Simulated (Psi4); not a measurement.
# A workflow on CF2NSi (SMILES N#C[Si](F)F)

Aim: a geometry optimisation (UCAM-B3LYP/pcseg-1), then vibrational wavenumbers of CF2NSi. 

The results are computed with Psi4 1.11.

### 1 The molecule

CF2NSi has 5 atoms, charge 0, and is taken as a doublet. As SMILES, `N#C[Si](F)F`. Geometry: relaxed at PBE0-D4/def2-TZVP. The run starts from this shape.

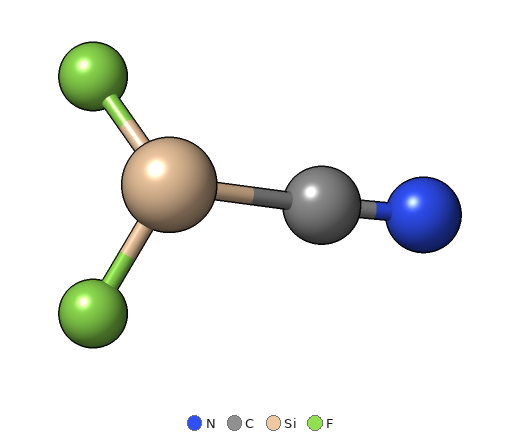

Viewed from a chosen angle; nitrogen blue, carbon grey, silicon light orange, fluorine green.

### 2 A structure relaxation at UCAM-B3LYP/pcseg-1 (density fitting) (run 1)

The input, calc.py:

```python
import psi4

psi4.set_memory('1600 MB')
psi4.set_num_threads(1)
psi4.set_output_file('psi4.out', False)

m = psi4.geometry("""
0 2
N      1.426100    -1.103800     1.364300
C      0.743000    -0.566400     0.607500
Si    -0.192800     0.214100    -0.773500
F     -1.655600    -0.382400    -0.757500
F     -0.270900     1.764900    -0.482300
""")

psi4.set_options({
    'basis': 'pcseg-1',
    'reference': 'uks',
    'geom_maxiter': 60,
})

result, w = psi4.optimize('cam-b3lyp', molecule=m, return_wfn=True)
print(f'cam-b3lyp energy: {result:.10f} Eh')
print(m.to_string(dtype='xyz', units='Angstrom'))
for k, v in sorted(psi4.core.scalar_variables().items()):
    print(f'{k:45s} {v:18.10f}')
```

Launch:

```console
$ python calc.py
```

psi4.out:

```text
Psi4 1.11 release

gradient() will perform analytic gradient computation.

   => Loading Basis Set <=

    Name: PCSEG-1
    Role: ORBITAL
    Keyword: BASIS

         ---------------------------------------------------------
                                   SCF
                              UKS Reference
                        1 Threads,   1525 MiB Core
         ---------------------------------------------------------

  ==> Geometry <==

    Molecular point group: c1
    Full point group: C1

    Geometry (in Angstrom), charge = 0, multiplicity = 2:

       Center              X                  Y                   Z               Mass
    ------------   -----------------  -----------------  -----------------  -----------------
         N            1.568620617295    -1.212542188367     1.568699127262    14.003074004430
         C            0.885520617295    -0.675142188367     0.811899127262    12.000000000000
         SI          -0.050279382705     0.105357811633    -0.569100872738    27.976926534650
         F           -1.513079382705    -0.491142188367    -0.553100872738    18.998403162730
         F           -0.128379382705     1.656157811633    -0.277900872738    18.998403162730

  Running in c1 symmetry.

  Rotational constants: A =      0.24109  B =      0.10108  C =      0.07582 [cm^-1]
  Rotational constants: A =   7227.81044  B =   3030.17757  C =   2273.13906 [MHz]
  Nuclear repulsion =  200.026103011271232

  Charge       = 0
  Multiplicity = 2
  Electrons    = 45
  Nalpha       = 23
  Nbeta        = 22

  ==> Algorithm <==

  SCF Algorithm Type is DF.
  DIIS enabled.
  MOM disabled.
  Fractional occupation disabled.
  Guess Type is SAD.
  Energy threshold   = 1.00e-08
  Density threshold  = 1.00e-08
  Integral threshold = 1.00e-12

  ==> Primary Basis <==

[... 126 lines left out ...]
   @DF-UKS iter   9:  -581.93820186795438   -5.34707e-07   2.64370e-06 DIIS
[... 21 lines left out ...]
   @S   Observed:                5.000000000E-01
[... 206 lines left out ...]
	                                 ==> Convergence Check <==
[... 157 lines left out ...]
   @DF-UKS iter   8:  -581.93935579905428   -3.48064e-09   2.10576e-07 DIIS
[... 31 lines left out ...]
    One-Electron Energy =               -1198.6450787518510879
[... 200 lines left out ...]
    Weights Tolerance      =       1.00E-15
[... 33 lines left out ...]
  Energy and wave function converged.
[... 31 lines left out ...]
    Total Energy =                       -581.9394583698730230
[... 220 lines left out ...]
   @DF-UKS iter   3:  -581.93946044120185   -6.53430e-08   2.73852e-06 DIIS
[... 22 lines left out ...]
    Final Occupation by Irrep:
[... 135 lines left out ...]
	Measures of convergence in internal coordinates in au.
[... 107 lines left out ...]
   @DF-UKS iter   9:  -581.93946240092350   -5.79803e-11   1.65108e-08 DIIS
[... 31 lines left out ...]
    Empirical Dispersion Energy =           0.0000000000000000
[... 220 lines left out ...]
   @DF-UKS iter   1:  -581.93946209388741   -3.09096e-05   1.11055e-05 DIIS
[... 21 lines left out ...]
   @S   Expected:                5.000000000E-01
[... 127 lines left out ...]
    Weights Tolerance      =       1.00E-15
[... 36 lines left out ...]
	        --- Internal Coordinate Step in ANG or DEG, aJ/ANG or AJ/DEG ---
	-------------------------------------------------------------------------------
	           Coordinate      Previous         Force          Change          New
	           ----------      --------        ------          ------        ------
	               R(1,2)       1.15453        0.00009        0.00000       1.15454
	               R(2,3)       1.84628        0.00056        0.00016       1.84644
	               R(3,4)       1.60989       -0.00013       -0.00002       1.60986
[... 6 lines of this table left out ...]
	           D(1,2,3,5)    -121.98517       -0.00000       -0.00201    -121.98717
	-------------------------------------------------------------------------------

	                                 ==> Convergence Check <==

	Measures of convergence in internal coordinates in au.

	Criteria marked as inactive (o), active & met (*), and active & unmet ( ).

	----------------------------------------------------------------------------------------------
	   Step    Total Energy     Delta E     Max Force     RMS Force      Max Disp      RMS Disp
	----------------------------------------------------------------------------------------------
	  Convergence Criteria     1.00e-06 *    3.00e-04 *             o    1.20e-03 *             o
	----------------------------------------------------------------------------------------------
	     6    -581.93946330   -8.95e-07 *    6.84e-05 *    3.89e-05 o    6.07e-04 *    2.53e-04 o  ~
	----------------------------------------------------------------------------------------------

Next Geometry in Ang
	Fragment 1 (Ang)

	    N   1.5613457087  -1.2095875566   1.5822266150
	    C   0.8946515118  -0.6798053067   0.8026091772
	   Si  -0.0406765927   0.1011566245  -0.5846954633
	    F  -1.5315626060  -0.5049893960  -0.5459358886
	    F  -0.1244708912   1.6769871724  -0.2662725297

    Final optimized geometry and variables:
    Molecular point group: c1
    Full point group: C1

    Geometry (in Angstrom), charge = 0, multiplicity = 2:

    N            1.561569419834    -1.209708380510     1.582065019483
    C            0.894519431000    -0.679754980485     0.802871147527
    SI          -0.040594888378     0.101069603770    -0.584436551272
    F           -1.531610537447    -0.504848006226    -0.546108929495
    F           -0.124596294341     1.677003301151    -0.266458775624

[set-up sections that repeat, and orbital energies of the middle runs, are left out above]
```

The script printed:

```text
Optimizer: Optimization complete!
cam-b3lyp energy: -581.9394632959 Eh
5
0 2 CF2NSi
N                     1.561569419834    -1.209708380510     1.582065019483
C                     0.894519431000    -0.679754980485     0.802871147527
Si                   -0.040594888378     0.101069603770    -0.584436551272
F                    -1.531610537447    -0.504848006226    -0.546108929495
F                    -0.124596294341     1.677003301151    -0.266458775624

CURRENT ENERGY                                   -581.9394632959
CURRENT REFERENCE ENERGY                         -581.9394632959
DD SOLVATION ENERGY                                 0.0000000000
DFT FUNCTIONAL TOTAL ENERGY                      -581.9394632959
DFT TOTAL ENERGY                                 -581.9394632959
DFT VV10 ENERGY                                     0.0000000000
DFT XC ENERGY                                     -40.5387406772
GRID ELECTRONS ALPHA                               22.9999973806
GRID ELECTRONS BETA                                21.9999974020
GRID ELECTRONS TOTAL                               44.9999947827
NUCLEAR REPULSION ENERGY                          197.8833306359
ONE-ELECTRON ENERGY                             -1197.5201190389
OPTIMIZATION ITERATIONS                             6.0000000000
PCM POLARIZATION ENERGY                             0.0000000000
PE ENERGY                                           0.0000000000
SCF ITERATION ENERGY                             -581.9394632959
SCF ITERATIONS                                     10.0000000000
SCF TOTAL ENERGY                                 -581.9394632959
TWO-ELECTRON ENERGY                               458.2360657843
XC GRID RADIAL POINTS                              75.0000000000
XC GRID SPHERICAL POINTS                          302.0000000000
XC GRID TOTAL POINTS                           109153.0000000000
```

It took 56 s on 1 thread of Intel Xeon Platinum 8488C (Sapphire Rapids), shared host; peak memory 0.49 GiB.

Step by step:

```csv
step,energy from the first frame kept (eV),largest force (eV/Å)
0,0.0000,1.3106
1,-0.0314,0.3659
2,-0.0342,0.0295
3,-0.0342,0.0216
4,-0.0343,0.0126
5,-0.0343,0.0083
```

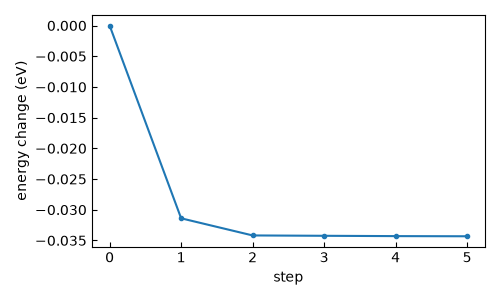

Energy along the run.

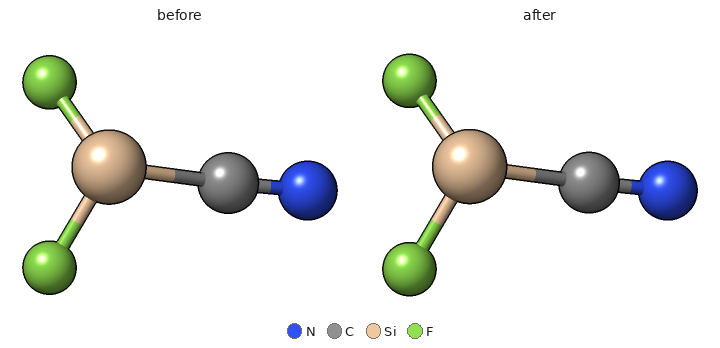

Before and after, at one scale.

After the run. Bond lengths: N1–C2 1.155 Å, C2–Si3 1.846 Å, Si3–F4 1.610 Å, Si3–F5 1.610 Å. Angles: N1–C2–Si3 173.7°, C2–Si3–F4 107.0°, C2–Si3–F5 107.0°, F4–Si3–F5 108.4°.

### 3 The harmonic vibrations at UCAM-B3LYP/pcseg-1 (density fitting) (run 2)

The input, input.dat:

```
memory 1600 mb

molecule molecule1 {
  0 2
  N      1.419049    -1.100966     1.377666
  C      0.751999    -0.571013     0.598472
  Si    -0.183116     0.209812    -0.788836
  F     -1.674131    -0.396106    -0.750508
  F     -0.267117     1.785745    -0.470858
  units angstrom
}

set basis pcseg-1
set reference uks
set t 400.0
set rotational_symmetry_number 1

e_tot = freq('cam-b3lyp')
print_variables()
```

Launch:

```console
$ psi4 -n 1 input.dat output.dat
```

output.dat:

```text
Psi4 1.11 release

         ----------------------------------------------------------
                                   FINDIF
         ----------------------------------------------------------

  Using finite-differences of gradients to determine vibrational frequencies and
  normal modes. Resulting frequencies are only valid at stationary points.
    Generating geometries for use with 3-point formula.
    Displacement size will be 5.00e-03.
    Number of atoms is 5.
    Number of irreps is 1.
    Number of SALCs is 12.
    Translations projected? 1. Rotations projected? 0.
    Index of SALCs per irrep:
      1 :  0  1  2  3  4  5  6  7  8  9  10  11
    Number of SALCs per irrep:
      Irrep 1: 12
    Number of geometries (including reference) is 25.
    Number of displacements per irrep:
      Irrep 1: 24
 25 displacements needed ...

  //>>>>>>>>>>>>>>>>>>>>>>>>>>>>>>>>>>>//
  //    FiniteDifference Computations  //
  //<<<<<<<<<<<<<<<<<<<<<<<<<<<<<<<<<<<//

    -----------------------------------------------------------------------
                               Psi4 1.11 release

    h
    h
    h

    -----------------------------------------------------------------------

    Memory:     1.5 GiB
    Threads:    1
                ecpint, einsums, f̶o̶r̶t̶e̶, gauxc, gcp, g̶d̶m̶a̶, geometric, g̶p̶u̶_̶d̶f̶c̶c̶,
                i̶n̶t̶e̶g̶r̶a̶t̶o̶r̶x̶x̶, i̶p̶i̶, libefp, m̶d̶i̶, m̶p̶2̶d̶, m̶r̶c̶c̶, ooo,
                o̶p̶e̶n̶f̶e̶r̶m̶i̶o̶n̶p̶s̶i̶4̶, pcmsolver, p̶s̶i̶4̶f̶o̶c̶k̶c̶i̶, p̶s̶i̶x̶a̶s̶,
                p̶y̶e̶i̶n̶s̶u̶m̶s̶, r̶e̶s̶p̶, s̶i̶m̶i̶n̶t̶, s̶n̶s̶m̶p̶2̶,
                v̶2̶r̶d̶m̶_̶c̶a̶s̶s̶c̶f̶

gradient() will perform analytic gradient computation.

   => Loading Basis Set <=

    Name: PCSEG-1
    Role: ORBITAL
    Keyword: BASIS

[... 247 lines left out ...]
    One-Electron Energy =               -1197.5201568347138164
[... 427 lines left out ...]
   @DF-UKS iter   7:  -581.93945749286365   -4.11017e-05   1.76650e-05 DIIS
[... 253 lines left out ...]
    Nuclear Repulsion Energy =            197.8738815918937917
[... 395 lines left out ...]
   @DF-UKS iter   6:  -581.93941653010199   -2.63651e-04   6.92496e-05 DIIS
[... 237 lines left out ...]
    Nuclear Repulsion Energy =            197.8696775328990611
[... 379 lines left out ...]
   @DF-UKS iter   7:  -581.93945760068323   -4.08193e-05   1.76185e-05 DIIS
[... 237 lines left out ...]
    Two-Electron Energy =                 458.2333067823457213
[... 379 lines left out ...]
   @DF-UKS iter   9:  -581.93946239999536   -4.95315e-07   2.58887e-06 DIIS
[... 253 lines left out ...]
    Two-Electron Energy =                 458.2322802940556699
[... 395 lines left out ...]
   @DF-UKS iter   9:  -581.93946265858631   -4.90770e-07   2.59820e-06 DIIS
[... 210 lines left out ...]
    Empirical Dispersion Energy =           0.0000000000000000
[... 379 lines left out ...]
   @DF-UKS iter  12:  -581.93946309857483   -7.23594e-09   5.12977e-07 DIIS
[... 260 lines left out ...]
 Dipole Y            :          1.2633734           -1.1000401            0.1633333
[... 356 lines left out ...]
   @DF-UKS iter  16:  -581.93946332572193   -5.68434e-12   7.38037e-09 DIIS
[... 381 lines left out ...]
   @DF-UKS iter SAD:  -580.94806483089008   -5.80948e+02   0.00000e+00
[... 227 lines left out ...]
   @S   Expected:                5.000000000E-01
[... 513 lines left out ...]
  "DFT TOTAL ENERGY"             =>    -581.939463317921
  "DFT VV10 ENERGY"              =>       0.000000000000
  "DFT XC ENERGY"                =>     -40.538740923495
  "ENTHALPY"                     =>    -581.915879266047
  "ENTHALPY CORRECTION"          =>       0.023584051874
  "FINDIF NUMBER"                =>      25.000000000000
  "GIBBS FREE ENERGY"            =>    -581.968345483875
  "GIBBS FREE ENERGY CORRECTION" =>      -0.028882165954
  "GRID ELECTRONS ALPHA"         =>      22.999997380631
  "GRID ELECTRONS BETA"          =>      21.999997402027
  "GRID ELECTRONS TOTAL"         =>      44.999994782658
  "NUCLEAR REPULSION ENERGY"     =>     197.883350514591
  "ONE-ELECTRON ENERGY"          =>   -1197.520156834714
  "PCM POLARIZATION ENERGY"      =>       0.000000000000
  "PE ENERGY"                    =>       0.000000000000
  "SCF ITERATION ENERGY"         =>    -581.939463317921
  "SCF ITERATIONS"               =>      17.000000000000
  "SCF TOTAL ENERGY"             =>    -581.939463317921
  "THERMAL ENERGY"               =>    -581.917145990243
  "THERMAL ENERGY CORRECTION"    =>       0.022317327678
  "TWO-ELECTRON ENERGY"          =>     458.236083925697
  "ZERO K ENTHALPY"              =>    -581.925405544169
  "ZPVE"                         =>       0.014057773751

  Array Variable Map:
  ----------------------------------------------------------------------------
  "CAM-B3LYP DIPOLE GRADIENT"    =>      -0.188066047701 ... -0.416270838322 15 by 3
  "CAM-B3LYP TOTAL GRADIENT"     =>       0.000026352093 ... 0.000004178154 5 by 3
  "CAM-B3LYP TOTAL HESSIAN"      =>       0.438700021767 ... 0.028751258576 15 by 15
  "CURRENT DIPOLE"               =>      -0.059322228635 ... -0.975799762455 1 by 3
  "CURRENT DIPOLE GRADIENT"      =>      -0.188066047701 ... -0.416270838322 15 by 3
  "CURRENT GRADIENT"             =>       0.000026352093 ... 0.000004178154 5 by 3
  "CURRENT HESSIAN"              =>       0.438700021767 ... 0.028751258576 15 by 15
  "DFT TOTAL GRADIENT"           =>       0.000026352093 ... 0.000004178154 5 by 3
  "SCF DIPOLE"                   =>      -0.059322228635 ... -0.975799762455 1 by 3
  "SCF TOTAL ENERGIES"           =>    -580.947537483253 ... -581.939463317921 1 by 18
  "SCF TOTAL GRADIENT"           =>       0.000026352093 ... 0.000004178154 5 by 3

    Psi4 run time: 0:04:08.86

[set-up sections that repeat, and orbital energies of the middle runs, are left out above]
```

Standard output:

```text
Warning: used thermodynamics relations inappropriate for low-frequency modes: ['130.1739' '191.4543' '271.6748' '362.8239' '412.3914' '615.9197']
```

It took 4.2 min on 1 thread of Intel Xeon Platinum 8488C (Sapphire Rapids), shared host; peak memory 0.48 GiB.

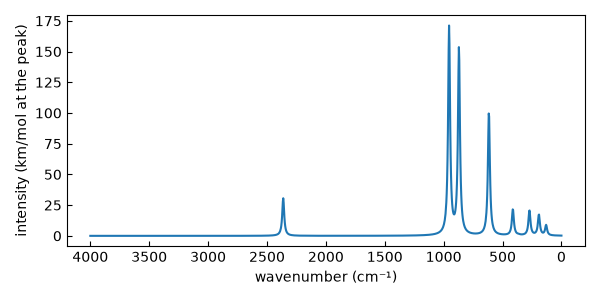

Harmonic infrared spectrum, unscaled, lines broadened by 10 cm⁻¹.

### 4 Results

| quantity | value |
| --- | --- |
| run 1, UCAM-B3LYP/pcseg-1: total energy at the end | -581.93946 Eh |
| run 1, UCAM-B3LYP/pcseg-1: dipole moment | 2.52 D |
| run 1, UCAM-B3LYP/pcseg-1: HOMO energy (highest over α and β) | -9.57 eV |
| run 1, UCAM-B3LYP/pcseg-1: LUMO energy (lowest over α and β) | -3.24 eV |
| run 1, UCAM-B3LYP/pcseg-1: ⟨S²⟩ | 0.752 |
| run 2, UCAM-B3LYP/pcseg-1: lowest harmonic wavenumber | 130 cm⁻¹ |
| run 2, UCAM-B3LYP/pcseg-1: highest harmonic wavenumber | 2362 cm⁻¹ |
| run 2, UCAM-B3LYP/pcseg-1: zero-point energy | 36.9 kJ/mol |
| run 2, UCAM-B3LYP/pcseg-1: ideal-gas entropy at 400 K (symmetry number 1 as used) | 82.3 cal/(mol K) |

**Reading.** The optimisation (run 1, UCAM-B3LYP/pcseg-1) took 6 steps and changed the energy by -0.034 eV. All 9 modes are real, so the shape is a minimum at this level.
